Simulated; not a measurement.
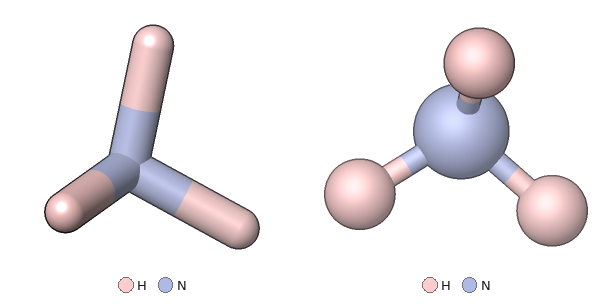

The picture comes from a calculation with the program.

The same structure drawn twice, from different directions.

Question: Count the atoms of each element.

Answer: NH3, 4 atoms: 1 nitrogen and 3 hydrogen.

Question: How many sets of symmetry-equivalent atoms are there?

Answer: 2: 3 H, 1 N.

Question: What is the point group of this geometry?

Answer: C3v.

The PBE0-D4/def2-TZVP relaxation behind this (4 atoms in its input) took 0.65 s (wall time) on 4 threads of AMD EPYC 7R13. The host was shared, so the time is rough. The program was a development build.
